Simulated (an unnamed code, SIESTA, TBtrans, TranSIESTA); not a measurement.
# Green-function transport: 2 Zn atoms in a C chain (relaxed at zero bias, lead layers held), part 3 of 4

A study of how the conductance of 2 Zn atoms in a C chain (relaxed at zero bias, lead layers held) changes with the level of theory. The current runs along the third cell vector; the first and last atoms are layers of the leads.

SIESTA 5.4.2, the unnamed code, TranSIESTA 5.4.2 and TBtrans 5.4.2; PBE, numerical atomic orbitals (DZP), PseudoDojo norm-conserving files converted to PSML; other levels are named step by step (the session's first sound run).

So far. Step 4 (The electrode): SIESTA lists orbital radii in bohr. The longest on the lead's atoms, 5.44 bohr, is 2.88 Å, so two such orbitals overlap up to 5.75 Å; the nearest atoms of layers two apart are 8.96 Å apart. The projectors of the pseudopotentials let the Hamiltonian reach a little farther than the overlap. Step 5 (The junction at zero bias, case PBE, DZP): The open region is not held to a fixed charge; it ends 0.10 electron under neutrality, which is much: levels can be shifted.

## (6) Transmission at zero bias, case PBE, DZP

This step: PBE, numerical atomic orbitals (DZP), PseudoDojo norm-conserving files converted to PSML; open system by non-equilibrium Green functions (TBtrans 5.4.2).

With the Hamiltonian fixed, the transmission follows on an energy grid along the real axis; no further self-consistency is needed.

Contents of TBT.fdf:

```
TS.Voltage 0 eV
%block TBT.k
  1 0 0 0.0
  0 1 0 0.0
  0 0 1 0.0
%endblock TBT.k
%block TBT.Contour.line
  from -2.0125 eV to 2.0125 eV
  delta 0.025 eV
  method mid-rule
%endblock TBT.Contour.line
TBT.T.Bulk true
TBT.DOS.Gf true
TBT.T.Eig 3
TBT.Elecs.Eta 0.0001 eV
TBT.DOS.A true
TBT.Current.Orb true
%include DEV.fdf
```

Started as:

```bash
OMP_NUM_THREADS=1 mpirun -n 2 tbtrans TBT.fdf > dzp.tbt0.out
```

The program printed:

```text
[set-up: chosen lines alone; mixer, timer, moment and ruler lines and repeats of a warning are left out throughout]
                           *  WELCOME TO TBtrans  *
reinit: Reading from file TBT.fdf
reinit: System Label: DEV
tbt: Number of transport k-points = 1
tbt: Electronic temperature (reference)             =  300.0000 K
tbt: No applied bias
tbt:           >> Electrodes <<
tbt: >> Left
tbt:   Chemical shift                               =    0.000000 eV
tbt:   Electronic temperature                       =  300.000000 K
tbt:   Electrode self-energy imaginary Eta          =  0.1000E-03 eV
tbt: >> Right
tbt:   Chemical shift                               =    0.000000 eV
tbt:   Electronic temperature                       =  300.000000 K
tbt:   Electrode self-energy imaginary Eta          =  0.1000E-03 eV
ts:              >> TBtrans contour <<
 Left principal cell is perfect!
 Right principal cell is perfect!
Region (6): [A]-device
  [ 7 -- 12 ]
  [ 1 -- 6 ]
  [ 7 -- 9 ]
  [ 13 -- 18 ]
  [ 10 -- 12 ]
Region (3): [TRI] device region
tbt: Estimated file size of DEV.TBT.nc: 3.560 MB
[...]
Currents (ensure entire Fermi function window):
Left -> Right, V [V] / I [A]:  0.00000     V /  0.00000     A
Left -> Right, V [V] / P [W]:  0.00000     V /  0.00000     W
```

This step gave:

```yaml
transmission_at_the_fermi_level: 0.008563
open_channels_of_the_lead: 2.000
conductance: 0.008580 G₀
thermopower: -8.210 μV/K
```

One spin. The transmission by energy, zero at the Fermi level:

| energy (eV) | transmission |
| --- | --- |
| -2.000 | 0.00201 |
| -1.500 | 0.00256 |
| -1.000 | 0.00348 |
| -0.500 | 0.00518 |
| 0.000 | 0.00856 |
| 0.500 | 0.0159 |
| 1.000 | 0.0336 |
| 1.500 | 0.0823 |
| 2.000 | 0.236 |

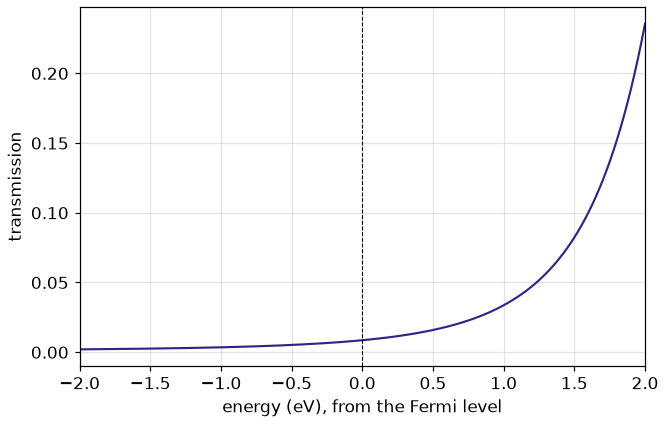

Transmission against energy.

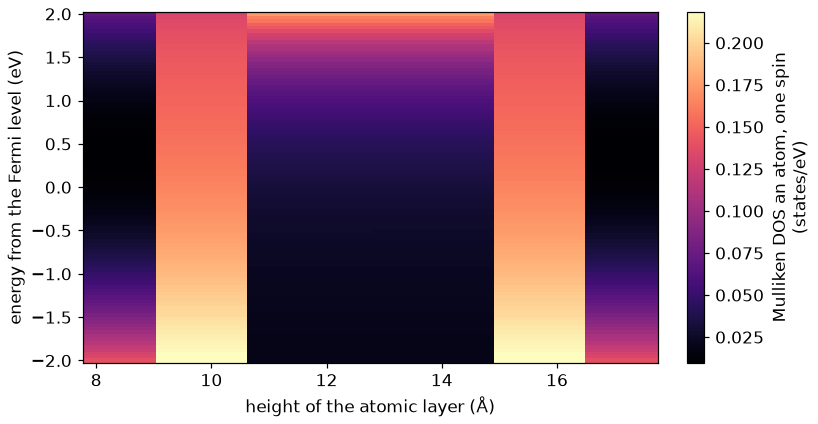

Mulliken DOS an atom, one spin over height of the atomic layer and energy from the Fermi level.

One spin. The open channels of the lead stays at 2.00 for energy from -2 to 2 eV.

One spin; device region. Density of states, device against energy, zero at the Fermi level; read off at these points:

| energy (eV) | density of states, device (states/eV) |
| --- | --- |
| -2.00 | 0.755 |
| -1.75 | 0.683 |
| -1.50 | 0.619 |
| -1.25 | 0.564 |
| -1.00 | 0.518 |
| -0.75 | 0.480 |
| -0.50 | 0.452 |
| -0.25 | 0.431 |
| 0.00 | 0.419 |
| 0.25 | 0.415 |
| 0.50 | 0.419 |
| 0.75 | 0.433 |
| 1.00 | 0.458 |
| 1.25 | 0.496 |
| 1.50 | 0.553 |
| 1.75 | 0.634 |
| 2.00 | 0.750 |

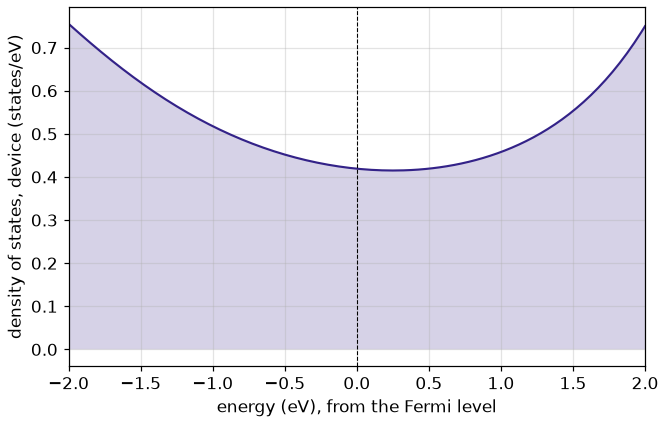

Density of states, device, plotted against energy.

The eigenchannel transmission, channel 1 = channel 2 by energy, zero at the Fermi level:

| energy (eV) | eigenchannel transmission, channel 1 = channel 2 |
| --- | --- |
| -2.000 | 0.00100 |
| -1.800 | 0.00110 |
| -1.600 | 0.00121 |
| -1.400 | 0.00135 |
| -1.200 | 0.00152 |
| -1.000 | 0.00174 |
| -0.800 | 0.00202 |
| -0.600 | 0.00237 |
| -0.400 | 0.00284 |
| -0.200 | 0.00346 |
| 0.000 | 0.00428 |
| 0.200 | 0.00540 |
| 0.400 | 0.00696 |
| 0.600 | 0.00914 |
| 0.800 | 0.0123 |
| 1.000 | 0.0168 |
| 1.200 | 0.0236 |
| 1.400 | 0.0340 |
| 1.600 | 0.0502 |
| 1.800 | 0.0759 |
| 2.000 | 0.118 |

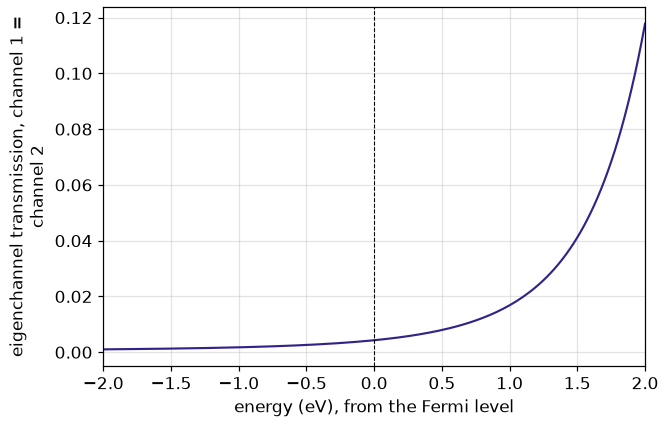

Eigenchannel transmission, channel 1 = channel 2, plotted against energy.

The conductance is 0.00858 G0. The largest eigenchannels at the Fermi level pass 0.0043 and 0.0043. The thermopower is negative, since T(E) rises through the Fermi level. By hand: With G0 = 2e²/h = 77.48 µS, G = 0.00858 × 77.48 µS = 0.665 µS, a resistance of 1.50 MΩ. Mott's formula S = −(π²k²T/3e) d ln T/dE has the factor 7.33 µV/K × eV at 300 K; T(−0.05 eV) = 0.008103 and T(+0.05 eV) = 0.009061 give a slope of 1.12 per eV and S ≈ -8.19 µV/K, against -8.21 from the full integral.

## (7) Self-consistent junction, 0 V, case basis TZP

This step: PBE, numerical atomic orbitals (TZP), PseudoDojo norm-conserving files converted to PSML; open system by non-equilibrium Green functions (TranSIESTA 5.4.2).

Changed here: basis TZP. A smaller basis is cheaper as a rule and a larger one more complete; the conductance shows what that is worth. The electrode was run again at this level first.

Contents of DEV.fdf:

```
SystemLabel DEV
NumberOfAtoms 18
NumberOfSpecies 2
%block ChemicalSpeciesLabel
  1 6 C
  2 30 Zn
%endblock ChemicalSpeciesLabel
LatticeConstant 1.0 Ang
%block LatticeVectors
  9.000000 0.000000 0.000000
  0.000000 9.000000 0.000000
  0.000000 0.000000 25.518000
%endblock LatticeVectors
AtomicCoordinatesFormat Ang
%block AtomicCoordinatesAndAtomicSpecies
  4.500000 4.500000 0.640000 1
  4.500000 4.500000 1.920000 1
  4.500000 4.500000 3.200000 1
  4.500000 4.500000 4.480000 1
  4.500000 4.500000 5.760000 1
  4.500000 4.500000 7.040000 1
  4.500000 4.500000 8.400414 1
  4.500000 4.500000 9.674943 1
  4.500000 4.500000 11.554823 2
  4.500000 4.500000 13.963174 2
  4.500000 4.500000 15.843079 1
  4.500000 4.500000 17.117563 1
  4.500000 4.500000 18.478000 1
  4.500000 4.500000 19.758000 1
  4.500000 4.500000 21.038000 1
  4.500000 4.500000 22.318000 1
  4.500000 4.500000 23.598000 1
  4.500000 4.500000 24.878000 1
%endblock AtomicCoordinatesAndAtomicSpecies
XC.Functional GGA
XC.Authors PBE
PAO.BasisSize TZP
PAO.EnergyShift 0.01 Ry
PAO.SplitNorm 0.15
Mesh.Cutoff 300 Ry
ElectronicTemperature 300 K
Spin non-polarized
MaxSCFIterations 200
SCF.MustConverge true
SCF.DM.Tolerance 0.002
SCF.H.Tolerance 0.03 eV
TS.SCF.DM.Tolerance 0.0001
TS.SCF.H.Tolerance 2.205e-04 Ry
SCF.Mixer.Method Pulay
SCF.Mixer.Weight 0.1
SCF.Mixer.History 10
WriteMullikenPop 1
%block kgrid.MonkhorstPack
  1 0 0 0.0
  0 1 0 0.0
  0 0 6 0.0
%endblock kgrid.MonkhorstPack
%block TS.Elecs
  Left
  Right
%endblock TS.Elecs
%block TS.Elec.Left
  HS ELEC.TSHS
  DM-init bulk
  chemical-potential Left
  semi-inf-direction -A3
  electrode-position 1
  bulk true
  Eta 0.0001 eV
  Out-of-core true
  tbt.Out-of-core false
%endblock TS.Elec.Left
%block TS.Elec.Right
  HS ELEC.TSHS
  DM-init bulk
  chemical-potential Right
  semi-inf-direction +A3
  electrode-position end -1
  bulk true
  Eta 0.0001 eV
  Out-of-core true
  tbt.Out-of-core false
%endblock TS.Elec.Right
%block TS.ChemPots
  Left
  Right
%endblock TS.ChemPots
%block TS.ChemPot.Left
  mu V/2
  contour.eq
    begin
      C-Left
      T-Left
    end
%endblock TS.ChemPot.Left
%block TS.Contour.C-Left
  part circle
  from -150.0 eV + V/2 to -10 kT + V/2
  points 40
  method g-legendre
%endblock TS.Contour.C-Left
%block TS.Contour.T-Left
  part tail
  from prev to inf
  points 10
  method g-fermi
%endblock TS.Contour.T-Left
%block TS.ChemPot.Right
  mu -V/2
  contour.eq
    begin
      C-Right
      T-Right
    end
%endblock TS.ChemPot.Right
%block TS.Contour.C-Right
  part circle
  from -150.0 eV - V/2 to -10 kT - V/2
  points 40
  method g-legendre
%endblock TS.Contour.C-Right
%block TS.Contour.T-Right
  part tail
  from prev to inf
  points 10
  method g-fermi
%endblock TS.Contour.T-Right
TS.Elecs.Neglect.Principal true
TS.Contours.Eq.Pole 2.5 eV
%block TS.Contours.nEq
  neq
%endblock TS.Contours.nEq
%block TS.Contour.nEq.neq
  part line
  from -|V|/2 - 5 kT to |V|/2 + 5 kT
  delta 0.02 eV
  method mid-rule
%endblock TS.Contour.nEq.neq
SaveElectrostaticPotential true
DM.UseSaveDM true
SolutionMethod transiesta
TS.Voltage 0 eV
TS.SCF.dQ.Converge false
TS.Contours.nEq.Eta 0.005 eV
```

Started as:

```bash
OMP_NUM_THREADS=1 mpirun -n 2 siesta DEV.fdf > tzp.scf0.out
```

The program printed:

```text
[...]
initatomlists: Number of atoms, orbitals, and projectors:     18   322   164
siesta: k-grid: Number of k-points = 4
ts: Voltage                                         =    0.0000 Volts
Attempting to read DM, EDM from TSDE file... Failed...
Attempting to read DM from file... Failed...
InitMesh: MESH = 96 x 96 x 270 = 2488320
[...]
iscf     Eharris(eV)        E_KS(eV)     FreeEng(eV)     dDmax    Ef(eV) dHmax(eV)
[...]
ts-scf:   39   -15197.194390   -15197.193824   -15197.193824  0.000239 -4.800595  0.000666
[...]
ts-q:    54.418    22.411     1.532    22.411     1.532 -0.106E+00
ts-scf:   42   -15197.194973   -15197.195135   -15197.195135  0.000016 -4.800595  0.000120
[...]
SCF Convergence by DM+H criterion
max |DM_out - DM_in|         :     0.0000162102
max |H_out - H_in|      (eV) :     0.0001195809
     Q(TS) - Q(dev)          :    -0.1059306280
SCF cycle converged after 42 iterations
Total charge                  [Q]  :    103.89407
Excess charge                [dQ]  : -1.05931E-01
siesta:         Total =  -13966.411095
siesta:         Fermi =      -4.800595
dhscf: Vacuum level (max, mean) =   -0.099096   -0.508080 eV
Job completed
```

The open region is not held to a fixed charge; it ends 0.11 electron under neutrality, which is much: levels can be shifted.

## (8) T(E) at 0 V, case basis TZP

This step: PBE, numerical atomic orbitals (TZP), PseudoDojo norm-conserving files converted to PSML; open system by non-equilibrium Green functions (TBtrans 5.4.2).

TBT.fdf is that of step 6.

Started as:

```bash
OMP_NUM_THREADS=1 mpirun -n 2 tbtrans TBT.fdf > tzp.tbt0.out
```

The program printed:

```text
[set-up: chosen lines alone; mixer, timer, moment and ruler lines and repeats of a warning are left out throughout]
                           *  WELCOME TO TBtrans  *
reinit: Reading from file TBT.fdf
reinit: System Label: DEV
tbt: Number of transport k-points = 1
tbt: Electronic temperature (reference)             =  300.0000 K
tbt: No applied bias
tbt:           >> Electrodes <<
tbt: >> Left
tbt:   Chemical shift                               =    0.000000 eV
tbt:   Electronic temperature                       =  300.000000 K
[...]
tbt:   Electronic temperature                       =  300.000000 K
tbt:   Electrode self-energy imaginary Eta          =  0.1000E-03 eV
ts:              >> TBtrans contour <<
 Left principal cell is perfect!
 Right principal cell is perfect!
Region (6): [A]-device
  [ 7 -- 12 ]
  [ 1 -- 6 ]
  [ 7 -- 9 ]
  [ 13 -- 18 ]
  [ 10 -- 12 ]
Region (3): [TRI] device region
tbt: Estimated file size of DEV.TBT.nc: 5.980 MB
[...]
Currents (ensure entire Fermi function window):
Left -> Right, V [V] / I [A]:  0.00000     V /  0.00000     A
Left -> Right, V [V] / P [W]:  0.00000     V /  0.00000     W
```

One spin. Table of transmission by energy, zero at the Fermi level:

| energy (eV) | transmission |
| --- | --- |
| -2.0000 | 0.00195 |
| -1.7500 | 0.00219 |
| -1.5000 | 0.00248 |
| -1.2500 | 0.00286 |
| -1.0000 | 0.00337 |
| -0.7500 | 0.00405 |
| -0.5000 | 0.00500 |
| -0.2500 | 0.00632 |
| 0.0000 | 0.00822 |
| 0.2500 | 0.0110 |
| 0.5000 | 0.0152 |
| 0.7500 | 0.0216 |
| 1.0000 | 0.0319 |
| 1.2500 | 0.0487 |
| 1.5000 | 0.0773 |
| 1.7500 | 0.128 |
| 2.0000 | 0.219 |

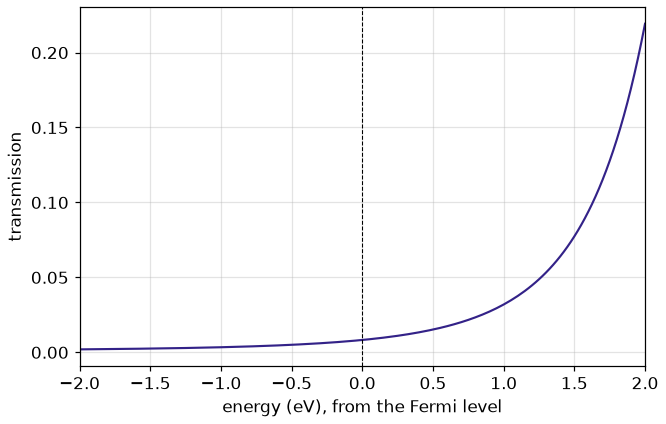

Transmission against energy.

The conductance is 0.00824 G0, 4.0 % under that of the case PBE, DZP. The largest eigenchannels at the Fermi level pass 0.0041 and 0.0041. The thermopower is negative, since T(E) rises through the Fermi level.

## (9) The junction at zero bias, case functional LDA

This step: LDA, numerical atomic orbitals (DZP), PseudoDojo norm-conserving files converted to PSML; open system by non-equilibrium Green functions (TranSIESTA 5.4.2).

Changed here: functional LDA. The functional moves the levels of the channel against the Fermi level. The electrode was run again at this level first.

Changes to DEV.fdf since step 7:

```diff
@@ -34,5 +34,5 @@
 %endblock AtomicCoordinatesAndAtomicSpecies
-XC.Functional GGA
-XC.Authors PBE
-PAO.BasisSize TZP
+XC.Functional LDA
+XC.Authors PW92
+PAO.BasisSize DZP
 PAO.EnergyShift 0.01 Ry
```

Started as:

```bash
OMP_NUM_THREADS=1 mpirun -n 2 siesta DEV.fdf > lda.scf0.out
```

The program printed:

```text
[...]
initatomlists: Number of atoms, orbitals, and projectors:     18   246   164
siesta: k-grid: Number of k-points = 4
ts: Voltage                                         =    0.0000 Volts
Attempting to read DM, EDM from TSDE file... Failed...
Attempting to read DM from file... Failed...
InitMesh: MESH = 96 x 96 x 270 = 2488320
[...]
iscf     Eharris(eV)        E_KS(eV)     FreeEng(eV)     dDmax    Ef(eV) dHmax(eV)
[...]
ts-scf:   45   -15179.846446   -15179.858548   -15179.858548  0.000331 -4.972997  0.003243
[...]
ts-q:    54.390    22.367     1.571    22.367     1.571 -0.101E+00
ts-scf:   48   -15179.867131   -15179.864789   -15179.864789  0.000061 -4.972997  0.000094
[...]
SCF Convergence by DM+H criterion
max |DM_out - DM_in|         :     0.0000608464
max |H_out - H_in|      (eV) :     0.0000941006
     Q(TS) - Q(dev)          :    -0.1013529174
SCF cycle converged after 48 iterations
Total charge                  [Q]  :    103.89865
Excess charge                [dQ]  : -1.01353E-01
siesta:         Total =  -13956.761949
siesta:         Fermi =      -4.972997
dhscf: Vacuum level (max, mean) =   -0.109854   -0.490229 eV
Job completed
```

The open region is not held to a fixed charge; it ends 0.10 electron under neutrality, which is much: levels can be shifted.

## (10) T(E) at 0 V, case functional LDA

This step: LDA, numerical atomic orbitals (DZP), PseudoDojo norm-conserving files converted to PSML; open system by non-equilibrium Green functions (TBtrans 5.4.2).

TBT.fdf is that of step 8.

Started as:

```bash
OMP_NUM_THREADS=1 mpirun -n 2 tbtrans TBT.fdf > lda.tbt0.out
```

The program printed:

```text
[set-up: chosen lines alone; mixer, timer, moment and ruler lines and repeats of a warning are left out throughout]
                           *  WELCOME TO TBtrans  *
reinit: Reading from file TBT.fdf
reinit: System Label: DEV
tbt: Number of transport k-points = 1
tbt: Electronic temperature (reference)             =  300.0000 K
tbt: No applied bias
tbt:           >> Electrodes <<
tbt: >> Left
tbt:   Chemical shift                               =    0.000000 eV
tbt:   Electronic temperature                       =  300.000000 K
[...]
tbt:   Electronic temperature                       =  300.000000 K
tbt:   Electrode self-energy imaginary Eta          =  0.1000E-03 eV
ts:              >> TBtrans contour <<
 Left principal cell is perfect!
 Right principal cell is perfect!
Region (6): [A]-device
  [ 7 -- 12 ]
  [ 1 -- 6 ]
  [ 7 -- 9 ]
  [ 13 -- 18 ]
  [ 10 -- 12 ]
Region (3): [TRI] device region
tbt: Estimated file size of DEV.TBT.nc: 3.560 MB
[...]
Currents (ensure entire Fermi function window):
Left -> Right, V [V] / I [A]:  0.00000     V /  0.00000     A
Left -> Right, V [V] / P [W]:  0.00000     V /  0.00000     W
```

One spin. Table of transmission by energy, zero at the Fermi level:

| energy (eV) | transmission |
| --- | --- |
| -2.000 | 0.00198 |
| -1.500 | 0.00254 |
| -1.000 | 0.00347 |
| -0.500 | 0.00518 |
| 0.000 | 0.00860 |
| 0.500 | 0.0161 |
| 1.000 | 0.0341 |
| 1.500 | 0.0839 |
| 2.000 | 0.241 |

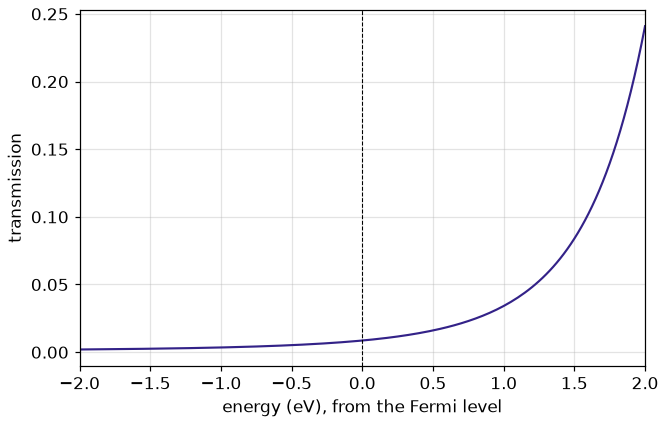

Transmission against energy.

The conductance is 0.00862 G0, within 0.5 % of that of the case PBE, DZP. The largest eigenchannels at the Fermi level pass 0.0043 and 0.0043. The thermopower is negative, since T(E) rises through the Fermi level.

## (11) The junction at zero bias, case energy shift 0.02 Ry

This step: PBE, numerical atomic orbitals (DZP), PseudoDojo norm-conserving files converted to PSML; open system by non-equilibrium Green functions (TranSIESTA 5.4.2).

Changed here: energy shift 0.02 Ry. The energy shift sets how far the orbitals reach: a smaller one gives longer tails, which matter for tunnelling. The electrode was run again at this level first.

Changes to DEV.fdf since step 9:

```diff
@@ -34,6 +34,6 @@
 %endblock AtomicCoordinatesAndAtomicSpecies
-XC.Functional LDA
-XC.Authors PW92
+XC.Functional GGA
+XC.Authors PBE
 PAO.BasisSize DZP
-PAO.EnergyShift 0.01 Ry
+PAO.EnergyShift 0.02 Ry
 PAO.SplitNorm 0.15
```

Started as:

```bash
OMP_NUM_THREADS=1 mpirun -n 2 siesta DEV.fdf > short.scf0.out
```

The program printed:

```text
[...]
initatomlists: Number of atoms, orbitals, and projectors:     18   246   164
siesta: k-grid: Number of k-points = 4
ts: Voltage                                         =    0.0000 Volts
Attempting to read DM, EDM from TSDE file... Failed...
Attempting to read DM from file... Failed...
InitMesh: MESH = 96 x 96 x 270 = 2488320
[...]
iscf     Eharris(eV)        E_KS(eV)     FreeEng(eV)     dDmax    Ef(eV) dHmax(eV)
[...]
ts-scf:   14   -15202.461644   -15202.423045   -15202.423045  0.000730 -4.159498  0.023443
[...]
ts-q:    54.474    22.403     1.491    22.403     1.491 -0.141E+00
ts-scf:   17   -15202.378110   -15202.377073   -15202.377073  0.000026 -4.159498  0.000781
[...]
SCF Convergence by DM+H criterion
max |DM_out - DM_in|         :     0.0000264018
max |H_out - H_in|      (eV) :     0.0007808130
     Q(TS) - Q(dev)          :    -0.1407475472
SCF cycle converged after 17 iterations
Total charge                  [Q]  :    103.85925
Excess charge                [dQ]  : -1.40748E-01
siesta:         Total =  -13957.540230
siesta:         Fermi =      -4.159498
dhscf: Vacuum level (max, mean) =   -0.070850   -0.521111 eV
Job completed
```

The open region is not held to a fixed charge; it ends 0.14 electron under neutrality, which is much: levels can be shifted.

## (12) T(E) at 0 V, case energy shift 0.02 Ry

This step: PBE, numerical atomic orbitals (DZP), PseudoDojo norm-conserving files converted to PSML; open system by non-equilibrium Green functions (TBtrans 5.4.2).

TBT.fdf is that of step 10.

Started as:

```bash
OMP_NUM_THREADS=1 mpirun -n 2 tbtrans TBT.fdf > short.tbt0.out
```

The program printed:

```text
[set-up: chosen lines alone; mixer, timer, moment and ruler lines and repeats of a warning are left out throughout]
                           *  WELCOME TO TBtrans  *
reinit: Reading from file TBT.fdf
reinit: System Label: DEV
tbt: Number of transport k-points = 1
tbt: Electronic temperature (reference)             =  300.0000 K
tbt: No applied bias
tbt:           >> Electrodes <<
tbt: >> Left
tbt:   Chemical shift                               =    0.000000 eV
tbt:   Electronic temperature                       =  300.000000 K
[...]
tbt:   Electronic temperature                       =  300.000000 K
tbt:   Electrode self-energy imaginary Eta          =  0.1000E-03 eV
ts:              >> TBtrans contour <<
 Left principal cell is perfect!
 Right principal cell is perfect!
Region (6): [A]-device
  [ 7 -- 12 ]
  [ 1 -- 6 ]
  [ 7 -- 9 ]
  [ 13 -- 18 ]
  [ 10 -- 12 ]
Region (3): [TRI] device region
tbt: Estimated file size of DEV.TBT.nc: 3.519 MB
[...]
Currents (ensure entire Fermi function window):
Left -> Right, V [V] / I [A]:  0.00000     V /  0.00000     A
Left -> Right, V [V] / P [W]:  0.00000     V /  0.00000     W
```

One spin. Transmission against energy, zero at the Fermi level:

| energy (eV) | transmission |
| --- | --- |
| -2.000 | 0.00236 |
| -1.800 | 0.00253 |
| -1.600 | 0.00273 |
| -1.400 | 0.00297 |
| -1.200 | 0.00327 |
| -1.000 | 0.00364 |
| -0.800 | 0.00410 |
| -0.600 | 0.00470 |
| -0.400 | 0.00546 |
| -0.200 | 0.00645 |
| 0.000 | 0.00775 |
| 0.200 | 0.00946 |
| 0.400 | 0.0118 |
| 0.600 | 0.0149 |
| 0.800 | 0.0192 |
| 1.000 | 0.0251 |
| 1.200 | 0.0337 |
| 1.400 | 0.0459 |
| 1.600 | 0.0640 |
| 1.800 | 0.0911 |
| 2.000 | 0.132 |

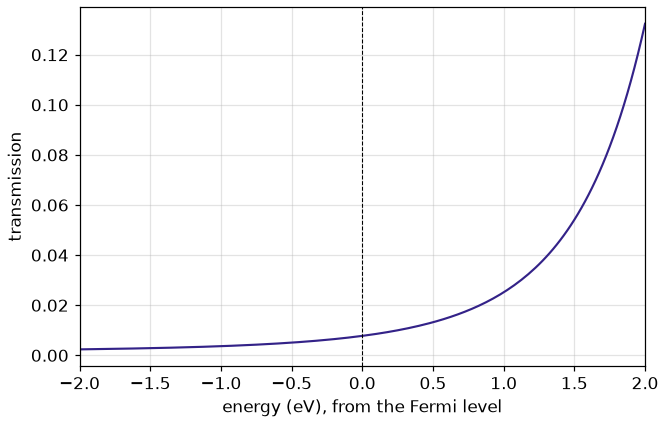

Transmission, plotted against energy.

The conductance is 0.00776 G0, 9.5 % under that of the case PBE, DZP. The largest eigenchannels at the Fermi level pass 0.0039 and 0.0039. The thermopower is negative, since T(E) rises through the Fermi level. By hand: Mott's formula S = −(π²k²T/3e) d ln T/dE has the factor 7.33 µV/K × eV at 300 K; T(−0.05 eV) = 0.007392 and T(+0.05 eV) = 0.008134 give a slope of 0.956 per eV and S ≈ -7.01 µV/K, against -7.02 from the full integral.

(Continued in part 4 of 4.)

[Logs are printed without paths, hosts, clocks, repeated set-up lines and the standing remarks that a program may print on its own settings, such as how far it seeks lower states.]

[Hosts, paths, dates, database ids (printed as entryN), source tags and the programs' standing remarks are cut or masked in the printed files.]

[The hand estimate by Mott's formula is printed only where it lies within 25 % of the full integral.]
